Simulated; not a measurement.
## Run report: GeH3SOF3, molecular dynamics (part 1 of 3)

- system: GeH3SOF3
- method: RHF/def2-SVP

It belongs to a series of runs on one base structure; here: dynamics from the highest image of the converged band.

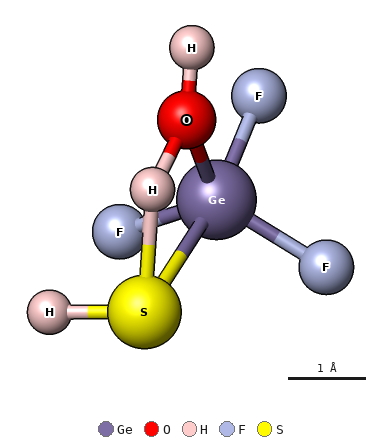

*The structure as given in the input (ball-and-stick view, seen at a tilt). Sticks mark near contacts.*

Bond lengths as drawn: F–Ge 1.70 to 1.72 Å, Ge–O 1.84 Å, Ge–S 2.50 Å, H–O 0.95 to 1.20 Å and H–S 1.34 to 1.64 Å.

**Input file**
```yaml
crystal:
  periodic: [false, false, false]
  atoms:
    - { symbol: Ge, position_ang: [0.089961, -0.284076, 0.019407] }
    - { symbol: O, position_ang: [-0.083402, -0.233215, 1.853947] }
    - { symbol: H, position_ang: [-0.656364, 0.336508, 2.358887] }
    - { symbol: F, position_ang: [1.445002, 0.424602, -0.71297] }
    - { symbol: F, position_ang: [-0.979672, 1.048933, -0.149164] }
    - { symbol: F, position_ang: [-0.841784, -1.417334, -0.841292] }
    - { symbol: S, position_ang: [1.48707, -2.121733, 0.979081] }
    - { symbol: H, position_ang: [0.579232, -3.086553, 0.804143] }
    - { symbol: H, position_ang: [0.620958, -1.194934, 2.024263] }
basis:
  gaussian: { orbitals: def2-SVP }
hamiltonian:
  xc: hf
md:
  timestep: 0.5
  n_steps: 200
  ensemble: nve
  temperature: 300.0
  initial_velocities: maxwell_boltzmann
  seed: 3428
```

Machine: 2 threads of Arm Neoverse V1, 24 GiB of memory available, shared host.

Command:
```bash
dft run input.yaml --threads 2 --pin off --max-ram 3072MiB --backend cpu --events-out ev --progress --plain --runs-dir out
```

**The program's output**
```
Engine: dft, aarch64-unknown-linux-gnu
Functional definition: HF
  exchange = exact_x
  correlation = 0
1234 factors; integrals over basis functions are off by at most 4.7e-4 eV
mean field evaluation 1: about -77472.4596 eV, gradient 4.8e1 eV
mean field evaluation 2: about -77472.5231 eV, gradient 4.8e1 eV
mean field evaluation 4: about -77476.6121 eV, gradient 2.9e0 eV
mean field evaluation 8: about -77476.6491 eV, gradient 2.9e-4 eV
mean field -77476.64911553 eV, -2847.2143394368 hartree, gradient 1.5e-5 eV, S^2 0.000000; 0 other end points of the search recorded, 0 dependent functions left out
the calculation of the forces begins
reference -77476.64911553 eV, -2847.2143394368 hartree; 43, 43 occupied and 78, 78 virtual orbitals, 1234 factors
md step     0: t =     0.00 fs  T =   300.0 K  F+E_penalty+E_count = -77476.64911553 eV  E_kin = 0.271446 eV  conserved = -77476.37766953 eV  (35 SCF iters)
these checks for a lower state are left out or cut short: starts, cluster_reference, orbital_swaps, neighbouring_geometries, increment
1234 factors; integrals over basis functions are off by at most 4.8e-4 eV
mean field evaluation 16: about -77476.6473 eV, gradient 4.7e-3 eV
mean field -77476.64734670 eV, -2847.2142744334 hartree, gradient 4.8e-5 eV, S^2 0.000000; 0 other end points of the search recorded, 0 dependent functions left out
the calculation of the forces begins
reference -77476.64734670 eV, -2847.2142744334 hartree; 43, 43 occupied and 78, 78 virtual orbitals, 1234 factors
md step     1: t =     0.50 fs  T =   298.1 K  F+E_penalty+E_count = -77476.64734670 eV  E_kin = 0.269685 eV  conserved = -77476.37766218 eV  (35 SCF iters)
[... from here on the SCF iterations and repeated set-up lines of each step are left out, up to the last step ...]
md step     2: t =     1.00 fs  T =   292.2 K  F+E_penalty+E_count = -77476.64199060 eV  E_kin = 0.264368 eV  conserved = -77476.37762265 eV  (36 SCF iters)
md step     3: t =     1.50 fs  T =   283.1 K  F+E_penalty+E_count = -77476.63369893 eV  E_kin = 0.256134 eV  conserved = -77476.37756529 eV  (36 SCF iters)
md step     4: t =     2.00 fs  T =   271.8 K  F+E_penalty+E_count = -77476.62339750 eV  E_kin = 0.245890 eV  conserved = -77476.37750785 eV  (36 SCF iters)
md step     5: t =     2.50 fs  T =   259.2 K  F+E_penalty+E_count = -77476.61200614 eV  E_kin = 0.234542 eV  conserved = -77476.37746386 eV  (36 SCF iters)
md step     6: t =     3.00 fs  T =   246.2 K  F+E_penalty+E_count = -77476.60022808 eV  E_kin = 0.222791 eV  conserved = -77476.37743721 eV  (36 SCF iters)
md step     7: t =     3.50 fs  T =   233.3 K  F+E_penalty+E_count = -77476.58848986 eV  E_kin = 0.211069 eV  conserved = -77476.37742102 eV  (37 SCF iters)
md step     8: t =     4.00 fs  T =   220.6 K  F+E_penalty+E_count = -77476.57704650 eV  E_kin = 0.199644 eV  conserved = -77476.37740258 eV  (36 SCF iters)
md step     9: t =     4.50 fs  T =   208.7 K  F+E_penalty+E_count = -77476.56618994 eV  E_kin = 0.188822 eV  conserved = -77476.37736832 eV  (37 SCF iters)
md step    10: t =     5.00 fs  T =   198.0 K  F+E_penalty+E_count = -77476.55645709 eV  E_kin = 0.179144 eV  conserved = -77476.37731299 eV  (37 SCF iters)
md step    11: t =     5.50 fs  T =   189.5 K  F+E_penalty+E_count = -77476.54871099 eV  E_kin = 0.171468 eV  conserved = -77476.37724334 eV  (36 SCF iters)
md step    12: t =     6.00 fs  T =   184.4 K  F+E_penalty+E_count = -77476.54403606 eV  E_kin = 0.166861 eV  conserved = -77476.37717482 eV  (36 SCF iters)
md step    13: t =     6.50 fs  T =   183.9 K  F+E_penalty+E_count = -77476.54350456 eV  E_kin = 0.166385 eV  conserved = -77476.37711997 eV  (36 SCF iters)
md step    14: t =     7.00 fs  T =   188.9 K  F+E_penalty+E_count = -77476.54798375 eV  E_kin = 0.170906 eV  conserved = -77476.37707817 eV  (36 SCF iters)
md step    15: t =     7.50 fs  T =   200.2 K  F+E_penalty+E_count = -77476.55814797 eV  E_kin = 0.181113 eV  conserved = -77476.37703503 eV  (36 SCF iters)
md step    16: t =     8.00 fs  T =   218.5 K  F+E_penalty+E_count = -77476.57471729 eV  E_kin = 0.197747 eV  conserved = -77476.37697042 eV  (36 SCF iters)
md step    17: t =     8.50 fs  T =   245.2 K  F+E_penalty+E_count = -77476.59877034 eV  E_kin = 0.221893 eV  conserved = -77476.37687738 eV  (36 SCF iters)
md step    18: t =     9.00 fs  T =   281.9 K  F+E_penalty+E_count = -77476.63186693 eV  E_kin = 0.255089 eV  conserved = -77476.37677811 eV  (36 SCF iters)
md step    19: t =     9.50 fs  T =   330.5 K  F+E_penalty+E_count = -77476.67575631 eV  E_kin = 0.299029 eV  conserved = -77476.37672743 eV  (58 SCF iters)
md step    20: t =    10.00 fs  T =   392.1 K  F+E_penalty+E_count = -77476.73159263 eV  E_kin = 0.354786 eV  conserved = -77476.37680642 eV  (36 SCF iters)
md step    21: t =    10.50 fs  T =   466.0 K  F+E_penalty+E_count = -77476.79875941 eV  E_kin = 0.421657 eV  conserved = -77476.37710266 eV  (36 SCF iters)
md step    22: t =    11.00 fs  T =   548.1 K  F+E_penalty+E_count = -77476.87363465 eV  E_kin = 0.495972 eV  conserved = -77476.37766290 eV  (36 SCF iters)
md step    23: t =    11.50 fs  T =   630.5 K  F+E_penalty+E_count = -77476.94896351 eV  E_kin = 0.570534 eV  conserved = -77476.37842946 eV  (35 SCF iters)
md step    24: t =    12.00 fs  T =   702.5 K  F+E_penalty+E_count = -77477.01477308 eV  E_kin = 0.635593 eV  conserved = -77476.37917976 eV  (35 SCF iters)
md step    25: t =    12.50 fs  T =   753.9 K  F+E_penalty+E_count = -77477.06164862 eV  E_kin = 0.682112 eV  conserved = -77476.37953691 eV  (35 SCF iters)
md step    26: t =    13.00 fs  T =   781.3 K  F+E_penalty+E_count = -77477.08609952 eV  E_kin = 0.706964 eV  conserved = -77476.37913534 eV  (35 SCF iters)
md step    27: t =    13.50 fs  T =   793.0 K  F+E_penalty+E_count = -77477.09548848 eV  E_kin = 0.717536 eV  conserved = -77476.37795220 eV  (36 SCF iters)
md step    28: t =    14.00 fs  T =   808.2 K  F+E_penalty+E_count = -77477.10785183 eV  E_kin = 0.731284 eV  conserved = -77476.37656795 eV  (36 SCF iters)
md step    29: t =    14.50 fs  T =   848.1 K  F+E_penalty+E_count = -77477.14331076 eV  E_kin = 0.767376 eV  conserved = -77476.37593488 eV  (36 SCF iters)
md step    30: t =    15.00 fs  T =   921.9 K  F+E_penalty+E_count = -77477.21072461 eV  E_kin = 0.834113 eV  conserved = -77476.37661115 eV  (35 SCF iters)
md step    31: t =    15.50 fs  T =  1018.9 K  F+E_penalty+E_count = -77477.30010202 eV  E_kin = 0.921877 eV  conserved = -77476.37822545 eV  (36 SCF iters)
md step    32: t =    16.00 fs  T =  1114.1 K  F+E_penalty+E_count = -77477.38790496 eV  E_kin = 1.008078 eV  conserved = -77476.37982711 eV  (36 SCF iters)
md step    33: t =    16.50 fs  T =  1182.4 K  F+E_penalty+E_count = -77477.45051326 eV  E_kin = 1.069834 eV  conserved = -77476.38067911 eV  (36 SCF iters)
md step    34: t =    17.00 fs  T =  1209.5 K  F+E_penalty+E_count = -77477.47501321 eV  E_kin = 1.094373 eV  conserved = -77476.38064010 eV  (36 SCF iters)
md step    35: t =    17.50 fs  T =  1195.5 K  F+E_penalty+E_count = -77477.46168920 eV  E_kin = 1.081699 eV  conserved = -77476.37998976 eV  (36 SCF iters)
md step    36: t =    18.00 fs  T =  1150.7 K  F+E_penalty+E_count = -77477.42024419 eV  E_kin = 1.041141 eV  conserved = -77476.37910292 eV  (36 SCF iters)
md step    37: t =    18.50 fs  T =  1089.8 K  F+E_penalty+E_count = -77477.36429821 eV  E_kin = 0.986041 eV  conserved = -77476.37825694 eV  (36 SCF iters)
md step    38: t =    19.00 fs  T =  1027.3 K  F+E_penalty+E_count = -77477.30711274 eV  E_kin = 0.929522 eV  conserved = -77476.37759069 eV  (36 SCF iters)
md step    39: t =    19.50 fs  T =   975.0 K  F+E_penalty+E_count = -77477.25931843 eV  E_kin = 0.882181 eV  conserved = -77476.37713779 eV  (35 SCF iters)
md step    40: t =    20.00 fs  T =   940.9 K  F+E_penalty+E_count = -77477.22825096 eV  E_kin = 0.851375 eV  conserved = -77476.37687610 eV  (36 SCF iters)
md step    41: t =    20.50 fs  T =   929.9 K  F+E_penalty+E_count = -77477.21818800 eV  E_kin = 0.841420 eV  conserved = -77476.37676843 eV  (36 SCF iters)
md step    42: t =    21.00 fs  T =   943.9 K  F+E_penalty+E_count = -77477.23085012 eV  E_kin = 0.854055 eV  conserved = -77476.37679502 eV  (36 SCF iters)
md step    43: t =    21.50 fs  T =   982.2 K  F+E_penalty+E_count = -77477.26568375 eV  E_kin = 0.888716 eV  conserved = -77476.37696823 eV  (35 SCF iters)
md step    44: t =    22.00 fs  T =  1041.5 K  F+E_penalty+E_count = -77477.31968562 eV  E_kin = 0.942357 eV  conserved = -77476.37732861 eV  (36 SCF iters)
md step    45: t =    22.50 fs  T =  1115.1 K  F+E_penalty+E_count = -77477.38683954 eV  E_kin = 1.008920 eV  conserved = -77476.37791929 eV  (36 SCF iters)
md step    46: t =    23.00 fs  T =  1192.3 K  F+E_penalty+E_count = -77477.45758490 eV  E_kin = 1.078846 eV  conserved = -77476.37873934 eV  (36 SCF iters)
md step    47: t =    23.50 fs  T =  1259.2 K  F+E_penalty+E_count = -77477.51900650 eV  E_kin = 1.139312 eV  conserved = -77476.37969475 eV  (36 SCF iters)
md step    48: t =    24.00 fs  T =  1299.6 K  F+E_penalty+E_count = -77477.55649682 eV  E_kin = 1.175944 eV  conserved = -77476.38055248 eV  (36 SCF iters)
md step    49: t =    24.50 fs  T =  1300.3 K  F+E_penalty+E_count = -77477.55749793 eV  E_kin = 1.176563 eV  conserved = -77476.38093466 eV  (39 SCF iters)
md step    50: t =    25.00 fs  T =  1256.4 K  F+E_penalty+E_count = -77477.51725482 eV  E_kin = 1.136829 eV  conserved = -77476.38042573 eV  (39 SCF iters)
md step    51: t =    25.50 fs  T =  1178.0 K  F+E_penalty+E_count = -77477.44474572 eV  E_kin = 1.065872 eV  conserved = -77476.37887366 eV  (39 SCF iters)
md step    52: t =    26.00 fs  T =  1091.4 K  F+E_penalty+E_count = -77477.36425528 eV  E_kin = 0.987479 eV  conserved = -77476.37677587 eV  (62 SCF iters)
md step    53: t =    26.50 fs  T =  1030.2 K  F+E_penalty+E_count = -77477.30742580 eV  E_kin = 0.932166 eV  conserved = -77476.37526004 eV  (39 SCF iters)
md step    54: t =    27.00 fs  T =  1018.3 K  F+E_penalty+E_count = -77477.29672205 eV  E_kin = 0.921423 eV  conserved = -77476.37529871 eV  (39 SCF iters)
md step    55: t =    27.50 fs  T =  1055.1 K  F+E_penalty+E_count = -77477.33153378 eV  E_kin = 0.954715 eV  conserved = -77476.37681878 eV  (39 SCF iters)
md step    56: t =    28.00 fs  T =  1116.7 K  F+E_penalty+E_count = -77477.38920921 eV  E_kin = 1.010445 eV  conserved = -77476.37876399 eV  (36 SCF iters)
md step    57: t =    28.50 fs  T =  1171.4 K  F+E_penalty+E_count = -77477.44000633 eV  E_kin = 1.059942 eV  conserved = -77476.38006405 eV  (36 SCF iters)
md step    58: t =    29.00 fs  T =  1196.3 K  F+E_penalty+E_count = -77477.46282204 eV  E_kin = 1.082478 eV  conserved = -77476.38034435 eV  (36 SCF iters)
md step    59: t =    29.50 fs  T =  1184.5 K  F+E_penalty+E_count = -77477.45159175 eV  E_kin = 1.071766 eV  conserved = -77476.37982548 eV  (36 SCF iters)
md step    60: t =    30.00 fs  T =  1142.5 K  F+E_penalty+E_count = -77477.41271917 eV  E_kin = 1.033783 eV  conserved = -77476.37893661 eV  (36 SCF iters)
md step    61: t =    30.50 fs  T =  1084.0 K  F+E_penalty+E_count = -77477.35890296 eV  E_kin = 0.980869 eV  conserved = -77476.37803362 eV  (36 SCF iters)
md step    62: t =    31.00 fs  T =  1023.8 K  F+E_penalty+E_count = -77477.30367897 eV  E_kin = 0.926369 eV  conserved = -77476.37730949 eV  (37 SCF iters)
md step    63: t =    31.50 fs  T =   974.2 K  F+E_penalty+E_count = -77477.25825419 eV  E_kin = 0.881435 eV  conserved = -77476.37681899 eV  (36 SCF iters)
md step    64: t =    32.00 fs  T =   943.7 K  F+E_penalty+E_count = -77477.23042784 eV  E_kin = 0.853887 eV  conserved = -77476.37654093 eV  (36 SCF iters)
md step    65: t =    32.50 fs  T =   937.5 K  F+E_penalty+E_count = -77477.22472544 eV  E_kin = 0.848287 eV  conserved = -77476.37643844 eV  (37 SCF iters)
md step    66: t =    33.00 fs  T =   957.5 K  F+E_penalty+E_count = -77477.24284999 eV  E_kin = 0.866353 eV  conserved = -77476.37649680 eV  (36 SCF iters)
md step    67: t =    33.50 fs  T =  1002.6 K  F+E_penalty+E_count = -77477.28386708 eV  E_kin = 0.907133 eV  conserved = -77476.37673406 eV  (37 SCF iters)
md step    68: t =    34.00 fs  T =  1068.5 K  F+E_penalty+E_count = -77477.34395598 eV  E_kin = 0.966768 eV  conserved = -77476.37718768 eV  (37 SCF iters)
md step    69: t =    34.50 fs  T =  1147.2 K  F+E_penalty+E_count = -77477.41592602 eV  E_kin = 1.038042 eV  conserved = -77476.37788452 eV  (37 SCF iters)
md step    70: t =    35.00 fs  T =  1227.0 K  F+E_penalty+E_count = -77477.48896930 eV  E_kin = 1.110173 eV  conserved = -77476.37879659 eV  (37 SCF iters)
md step    71: t =    35.50 fs  T =  1292.6 K  F+E_penalty+E_count = -77477.54934472 eV  E_kin = 1.169563 eV  conserved = -77476.37978146 eV  (36 SCF iters)
md step    72: t =    36.00 fs  T =  1328.8 K  F+E_penalty+E_count = -77477.58285139 eV  E_kin = 1.202320 eV  conserved = -77476.38053138 eV  (36 SCF iters)
md step    73: t =    36.50 fs  T =  1325.3 K  F+E_penalty+E_count = -77477.57971690 eV  E_kin = 1.199119 eV  conserved = -77476.38059813 eV  (36 SCF iters)
md step    74: t =    37.00 fs  T =  1283.8 K  F+E_penalty+E_count = -77477.54123353 eV  E_kin = 1.161623 eV  conserved = -77476.37961082 eV  (36 SCF iters)
md step    75: t =    37.50 fs  T =  1223.4 K  F+E_penalty+E_count = -77477.48465861 eV  E_kin = 1.106959 eV  conserved = -77476.37769912 eV  (36 SCF iters)
md step    76: t =    38.00 fs  T =  1176.5 K  F+E_penalty+E_count = -77477.44032899 eV  E_kin = 1.064553 eV  conserved = -77476.37577577 eV  (37 SCF iters)
md step    77: t =    38.50 fs  T =  1174.3 K  F+E_penalty+E_count = -77477.43764302 eV  E_kin = 1.062555 eV  conserved = -77476.37508802 eV  (37 SCF iters)
md step    78: t =    39.00 fs  T =  1227.6 K  F+E_penalty+E_count = -77477.48693851 eV  E_kin = 1.110795 eV  conserved = -77476.37614303 eV  (36 SCF iters)
md step    79: t =    39.50 fs  T =  1319.7 K  F+E_penalty+E_count = -77477.57227738 eV  E_kin = 1.194079 eV  conserved = -77476.37819833 eV  (36 SCF iters)
md step    80: t =    40.00 fs  T =  1416.9 K  F+E_penalty+E_count = -77477.66203428 eV  E_kin = 1.282040 eV  conserved = -77476.37999384 eV  (36 SCF iters)
md step    81: t =    40.50 fs  T =  1488.2 K  F+E_penalty+E_count = -77477.72735026 eV  E_kin = 1.346581 eV  conserved = -77476.38076926 eV  (36 SCF iters)
md step    82: t =    41.00 fs  T =  1518.0 K  F+E_penalty+E_count = -77477.75406049 eV  E_kin = 1.373529 eV  conserved = -77476.38053106 eV  (39 SCF iters)
md step    83: t =    41.50 fs  T =  1507.3 K  F+E_penalty+E_count = -77477.74353850 eV  E_kin = 1.363843 eV  conserved = -77476.37969518 eV  (39 SCF iters)
md step    84: t =    42.00 fs  T =  1468.0 K  F+E_penalty+E_count = -77477.70700586 eV  E_kin = 1.328311 eV  conserved = -77476.37869441 eV  (39 SCF iters)
md step    85: t =    42.50 fs  T =  1416.0 K  F+E_penalty+E_count = -77477.65903607 eV  E_kin = 1.281229 eV  conserved = -77476.37780684 eV  (39 SCF iters)
md step    86: t =    43.00 fs  T =  1365.9 K  F+E_penalty+E_count = -77477.61307605 eV  E_kin = 1.235922 eV  conserved = -77476.37715406 eV  (36 SCF iters)
md step    87: t =    43.50 fs  T =  1329.0 K  F+E_penalty+E_count = -77477.57929261 eV  E_kin = 1.202538 eV  conserved = -77476.37675426 eV  (39 SCF iters)
md step    88: t =    44.00 fs  T =  1312.4 K  F+E_penalty+E_count = -77477.56405695 eV  E_kin = 1.187481 eV  conserved = -77476.37657640 eV  (39 SCF iters)
md step    89: t =    44.50 fs  T =  1319.3 K  F+E_penalty+E_count = -77477.57026922 eV  E_kin = 1.193688 eV  conserved = -77476.37658090 eV  (39 SCF iters)
md step    90: t =    45.00 fs  T =  1349.6 K  F+E_penalty+E_count = -77477.59789153 eV  E_kin = 1.221144 eV  conserved = -77476.37674719 eV  (39 SCF iters)
md step    91: t =    45.50 fs  T =  1400.5 K  F+E_penalty+E_count = -77477.64425053 eV  E_kin = 1.267163 eV  conserved = -77476.37708705 eV  (39 SCF iters)
md step    92: t =    46.00 fs  T =  1465.8 K  F+E_penalty+E_count = -77477.70390659 eV  E_kin = 1.326271 eV  conserved = -77476.37763572 eV  (39 SCF iters)
md step    93: t =    46.50 fs  T =  1536.0 K  F+E_penalty+E_count = -77477.76824193 eV  E_kin = 1.389830 eV  conserved = -77476.37841236 eV  (39 SCF iters)
md step    94: t =    47.00 fs  T =  1598.1 K  F+E_penalty+E_count = -77477.82537992 eV  E_kin = 1.446025 eV  conserved = -77476.37935461 eV  (39 SCF iters)
md step    95: t =    47.50 fs  T =  1637.0 K  F+E_penalty+E_count = -77477.86141972 eV  E_kin = 1.481171 eV  conserved = -77476.38024823 eV  (39 SCF iters)
md step    96: t =    48.00 fs  T =  1639.3 K  F+E_penalty+E_count = -77477.86395693 eV  E_kin = 1.483252 eV  conserved = -77476.38070535 eV  (39 SCF iters)
md step    97: t =    48.50 fs  T =  1600.0 K  F+E_penalty+E_count = -77477.82801541 eV  E_kin = 1.447737 eV  conserved = -77476.38027850 eV  (39 SCF iters)
md step    98: t =    49.00 fs  T =  1529.2 K  F+E_penalty+E_count = -77477.76242375 eV  E_kin = 1.383606 eV  conserved = -77476.37881726 eV  (38 SCF iters)
md step    99: t =    49.50 fs  T =  1453.1 K  F+E_penalty+E_count = -77477.69152085 eV  E_kin = 1.314752 eV  conserved = -77476.37676837 eV  (38 SCF iters)
md step   100: t =    50.00 fs  T =  1405.6 K  F+E_penalty+E_count = -77477.64711194 eV  E_kin = 1.271799 eV  conserved = -77476.37531285 eV  (39 SCF iters)
md step   101: t =    50.50 fs  T =  1410.0 K  F+E_penalty+E_count = -77477.65122702 eV  E_kin = 1.275783 eV  conserved = -77476.37544385 eV  (39 SCF iters)
md step   102: t =    51.00 fs  T =  1464.2 K  F+E_penalty+E_count = -77477.70189652 eV  E_kin = 1.324834 eV  conserved = -77476.37706221 eV  (39 SCF iters)
md step   103: t =    51.50 fs  T =  1542.3 K  F+E_penalty+E_count = -77477.77454867 eV  E_kin = 1.395466 eV  conserved = -77476.37908231 eV  (39 SCF iters)
md step   104: t =    52.00 fs  T =  1610.5 K  F+E_penalty+E_count = -77477.83762854 eV  E_kin = 1.457200 eV  conserved = -77476.38042862 eV  (39 SCF iters)
md step   105: t =    52.50 fs  T =  1644.5 K  F+E_penalty+E_count = -77477.86871724 eV  E_kin = 1.487993 eV  conserved = -77476.38072390 eV  (36 SCF iters)
md step   106: t =    53.00 fs  T =  1636.6 K  F+E_penalty+E_count = -77477.86100761 eV  E_kin = 1.480813 eV  conserved = -77476.38019496 eV  (39 SCF iters)
md step   107: t =    53.50 fs  T =  1593.0 K  F+E_penalty+E_count = -77477.82069132 eV  E_kin = 1.441421 eV  conserved = -77476.37926984 eV  (39 SCF iters)
```
